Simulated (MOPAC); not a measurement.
# PM6-D3 run of C4H7ClO (2-chloroethyl vinyl ether)

What is the vertical ionisation energy of C4H7ClO (2-chloroethyl vinyl ether) at PM6-D3? 

The results are computed with MOPAC 23.2.5.

10 further runs of the same task are left out: 10 set aside as unsound or not needed.

### Step 1. The system as given

C4H7ClO: 13 atoms, total charge 0, spin state singlet. As SMILES, `C=COCCCl`. Geometry: optimised at PM6-D3. This is a higher conformer, about 11 kJ/mol above the lowest found by a separate search.

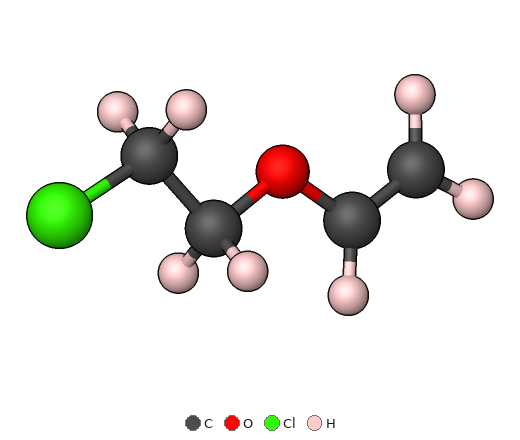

Viewed from a chosen angle; carbon dark grey, oxygen red, chlorine green, hydrogen pink.

### Step 2. The harmonic vibrations at PM6-D3

calc.mop reads:

```
singlet thermo(200,600,200) force pm6-d3 threads=1 aux(precision=6)
C4H7ClO frequencies

C -1.583087 1 -1.870017 1 1.015716 1
C -0.768684 1 -1.360472 1 0.092391 1
O -0.262975 1 -0.092926 1 0.358475 1
C 0.622456 1 0.449562 1 -0.663271 1
C 0.994682 1 1.806335 1 -0.080122 1
Cl 2.090354 1 2.612339 1 -1.236335 1
H -2.038684 1 -2.841961 1 0.927696 1
H -1.845916 1 -1.343284 1 1.921725 1
H -0.459250 1 -1.822490 1 -0.836183 1
H 0.074440 1 0.536407 1 -1.618177 1
H 1.497852 1 -0.212951 1 -0.783347 1
H 1.510807 1 1.704387 1 0.895173 1
H 0.101133 1 2.443266 1 0.074657 1
```

Command:

```sh
mopac calc.mop
```

calc.out (excerpt; [...] marks lines left out):

```text
MOPAC v23.2.5
PM6-D3 CALCULATION RESULTS
[...]
           Empirical Formula: C4 H7 O Cl  =    13 atoms
      MOLECULAR POINT GROUP   :   Cs
[...]
 DIPOLE           X         Y         Z       TOTAL
 POINT-CHG.    -0.110    -1.426     0.005     1.430
 HYBRID         0.130     0.217    -0.000     0.253
 SUM            0.020    -1.209     0.005     1.209
          GRADIENT NORM =   0.11574
[...]
          ZERO POINT ENERGY      59.788 KCAL/MOL
[...]
 FREQUENCY            38.71         C  4 -- C  5         +23.8% (999.0%)      0.0%
[...]
 FREQUENCY            70.66         C  5 -- Cl 6         +22.1% (640.7%)      0.0%
[...]
 FREQUENCY          2721.08         C  5 -- H 12         +29.1% ( 53.1%)     95.9%
[...]
 FREQUENCY          2725.53         C  2 -- H  9         +56.8% ( 77.2%)     99.8%
[...]
 FREQUENCY          2747.17         C  2 -- H  9         +37.7% ( 62.6%)     99.9%
[...]
 FREQUENCY          2797.74         C  1 -- H  7         +51.6% ( 71.3%)     95.2%
[...]
   TEMP. (K)   PARTITION FUNCTION   H.O.F.    ENTHALPY  HEAT CAPACITY ENTROPY
                                   KCAL/MOL   CAL/MOLE    CAL/K/MOL  CAL/K/MOL
 298.00  VIB.     0.2387D+03                  2959.9274    18.4963    20.8134
         ROT.     0.2183D+06                   888.2803     2.9808    27.4109
         INT.     0.5212D+08                  3848.2077    21.4771    48.2243
         TRA.     0.1063D+28                  1480.4672     4.9680    39.9049
         TOT.                      -41.368    5328.6748    26.4451    88.1292
 200.00  VIB.     0.4349D+02                  1451.8849    12.4997    14.7564
         ROT.     0.1200D+06                   596.1613     2.9808    26.2222
[...]
           FORCE CONSTANT IN CARTESIAN COORDINATES (Millidynes/A)
    ATOM   CHEMICAL       X               Y               Z
   NUMBER   SYMBOL  FORCE CONSTANT  FORCE CONSTANT  FORCE CONSTANT
      1       C       14.892358        6.642710        1.848199
      2       C       15.475639        7.460063        1.875105
      3       O        7.079967        5.953141        0.577510
      4       C        6.556268        7.698632        6.334280
      5       C        5.008706        6.917546        6.001187
      6      Cl        3.984131        0.477090        0.310828
      7       H        1.874854        3.061979        0.315868
      8       H        1.881395        3.062702        0.344794
      9       H        2.109214        2.968857        0.344894
     10       H        1.148875        1.495753        2.847205
[...]
 * JOB ENDED NORMALLY *
[...]
```

It took 0.46 s on 1 thread of Intel Xeon Platinum 8259CL at 2.50GHz (Skylake/Cascade Lake), shared host.

### Step 3. The doublet cation: the energy at PM6-D3

c4h7clo.mop reads:

```
PM6-D3 CHARGE=1 1SCF UHF DISP THREADS=1 AUX(PRECISION=6)
job C4H7ClO

C -1.583087 1 -1.870017 1 1.015716 1
C -0.768684 1 -1.360472 1 0.092391 1
O -0.262975 1 -0.092926 1 0.358475 1
C 0.622456 1 0.449562 1 -0.663271 1
C 0.994682 1 1.806335 1 -0.080122 1
Cl 2.090354 1 2.612339 1 -1.236335 1
H -2.038684 1 -2.841961 1 0.927696 1
H -1.845916 1 -1.343284 1 1.921725 1
H -0.459250 1 -1.822490 1 -0.836183 1
H 0.074440 1 0.536407 1 -1.618177 1
H 1.497852 1 -0.212951 1 -0.783347 1
H 1.510807 1 1.704387 1 0.895173 1
H 0.101133 1 2.443266 1 0.074657 1
```

Command:

```sh
mopac c4h7clo.mop
```

c4h7clo.out (excerpt; [...] marks lines left out):

```text
MOPAC v23.2.5
PM6-D3 CALCULATION RESULTS
[...]
           Empirical Formula: C4 H7 O Cl  =    13 atoms
      MOLECULAR POINT GROUP   :   Cs
[...]
     SCF FIELD WAS ACHIEVED
[...]
                              SUM =        166.19408 KCAL/MOL = FINAL HEAT OF FORMATION
          TOTAL ENERGY            =      -1121.53411 EV
          ELECTRONIC ENERGY       =      -4102.74826 EV
          CORE-CORE REPULSION     =       2981.21415 EV
          COSMO AREA              =        144.94 SQUARE ANGSTROMS
          COSMO VOLUME            =        130.80 CUBIC ANGSTROMS
          IONIZATION POTENTIAL    =         14.272869 EV
          ALPHA SOMO LUMO (EV)    =        -14.273 -6.048
          BETA  SOMO LUMO (EV)    =        -14.275 -8.466
          NO. OF ALPHA ELECTRONS  =         18
          NO. OF BETA  ELECTRONS  =         17
          MOLECULAR WEIGHT        =        106.5517         POINT GROUP:  Cs
[...]
              NET ATOMIC CHARGES AND DIPOLE CONTRIBUTIONS
  ATOM NO.   TYPE          CHARGE      No. of ELECS.   s-Pop       p-Pop       d-Pop
    1          C          -0.098036        4.0980     1.15599     2.94205
    2          C           0.093672        3.9063     1.14804     2.75829
    3          O          -0.005309        6.0053     1.87248     4.13282
    4          C          -0.117394        4.1174     1.13919     2.97821
    5          C          -0.255442        4.2554     1.11754     3.13790
    6         Cl          -0.031754        7.0318     1.99222     5.03263     0.00690
    7          H           0.219351        0.7806     0.78065
    8          H           0.211381        0.7886     0.78862
    9          H           0.202926        0.7971     0.79707
   10          H           0.196455        0.8035     0.80354
   11          H           0.196197        0.8038     0.80380
   12          H           0.193979        0.8060     0.80602
[...]
 DIPOLE           X         Y         Z       TOTAL
 POINT-CHG.    -5.671    -8.072     2.460    10.167
 HYBRID         0.018     0.084     0.042     0.095
 SUM           -5.653    -7.989     2.502    10.101
[...]
                    (S**2)  =    0.806390
[...]
 * JOB ENDED NORMALLY *
[...]
```

It took 0.06 s on 1 thread of Intel Xeon Platinum 8259CL at 2.50GHz (Skylake/Cascade Lake), shared host.

### Step 4. Results

At PM6-D3:

| quantity | value |
| --- | --- |
| run 2, PM6-D3: heat of formation | -41.4 kcal/mol |
| run 2, PM6-D3: lowest harmonic wavenumber | 39 cm⁻¹ |
| run 2, PM6-D3: highest harmonic wavenumber | 2798 cm⁻¹ |
| run 2, PM6-D3: zero-point energy | 250.2 kJ/mol |
| doublet cation: total energy | -41.21562 Eh |
| doublet cation: HOMO energy (over α and β) | -14.27 eV |
| doublet cation: LUMO energy (over α and β) | -8.47 eV |
| doublet cation: dispersion energy | -11.64 kJ/mol |
| doublet cation: heat of formation | 166.2 kcal/mol |
| doublet cation: ⟨S²⟩ | 0.806 |
| vertical ionisation energy (to the doublet cation) | 9.001 eV |

What this shows: Removing an electron at fixed nuclei costs 9.00 eV (868 kJ/mol). All 33 modes (run 2, PM6-D3) are real, so the shape is a minimum at this level.
